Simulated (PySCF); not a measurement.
**C₃H₈O₂SSi: density, localisation and related maps**

```xyz
15

C     2.7086   -0.0865   -0.3147
O     1.4744    0.4500    0.0663
Si    0.0049   -0.1409   -0.2551
S    -0.0129   -2.2219    0.2779
C    -1.1041    0.9277    0.8571
C    -2.5161    0.5650    0.6013
O    -2.8514   -0.3814   -0.0612
H     2.7402   -1.1587   -0.1147
H     3.4849    0.4164    0.2608
H     2.8789    0.0791   -1.3798
H    -0.3533   -0.0341   -1.6663
H    -1.3161   -2.3845    0.1444
H    -0.9637    1.9945    0.6901
H    -0.9029    0.7628    1.9179
H    -3.2760    1.2207    1.0688
```

Geometry: GFN2-xTB.

Level of theory: PBE0/def2-SVPD, SCF density, gas phase in PySCF.

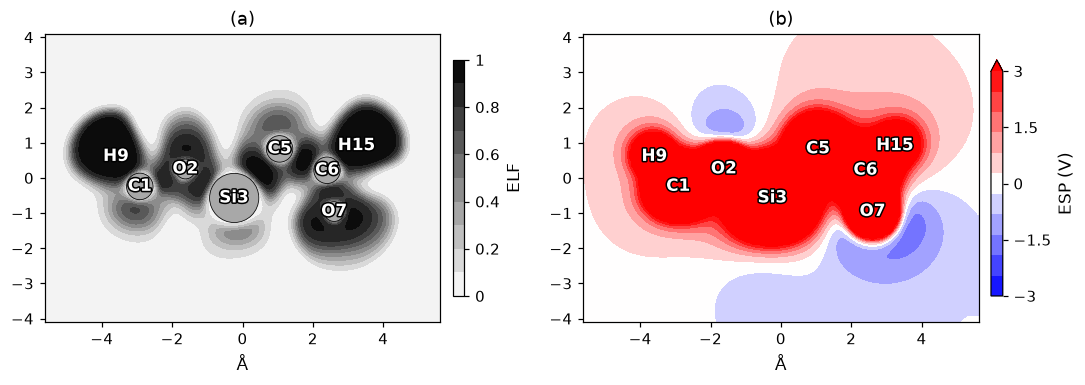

Figure 1. (a) ELF; (b) electrostatic potential on the plane of atoms Si3, C5 and C6. Grey discs cover the atomic cores in the ELF map.

**What do the fields say about this system?**

Atoms in the plane: C, O, Si and H. C–O (1.20 Å): the ELF peaks at about 0.85 between the atoms (a multiple bond). C–C (1.48 Å): the ELF peaks at about 0.95 between the atoms (a shared electron pair). Si–O (1.62 Å): the ELF peaks at about 0.85 between the atoms, as expected for a polar covalent bond. C–Si (1.90 Å): the ELF peaks at about 1 between the atoms, as expected for a covalent bond. C–H (1.09 Å): the ELF climbs to about 1 towards the hydrogen, as it does in any bond to H: a covalent bond by its length. The ELF also peaks beside O7 and O2, away from the bonds: lone-pair regions. In this plane, outside the dense part of the molecule, the potential is most negative (−1.7 V) near O7.

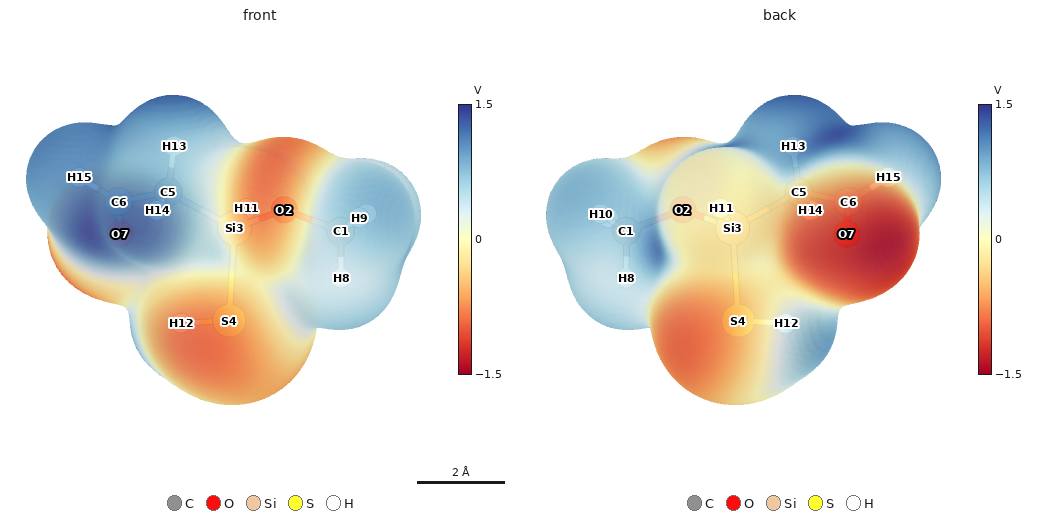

Figure 2. The electrostatic potential painted on the density surface at 0.002 e/bohr³, seen from the front and from behind; red is negative and blue positive.

**Describe the electrostatic potential map.**

The most negative region (about −1.4 V) lies over O7, the most positive (about +1.3 V) over C6 and H13. O7 is a likely acceptor of a hydrogen bond.

**What dipole moment does the calculation give?**

Its dipole moment is 2.61 D.

The TDDFT PBE0/def2-SVPD run behind this (15 atoms in its input) took 80 s on one thread of Arm Neoverse N1, with a peak memory of 0.87 GiB. The host was shared with other jobs, which can slow a run.
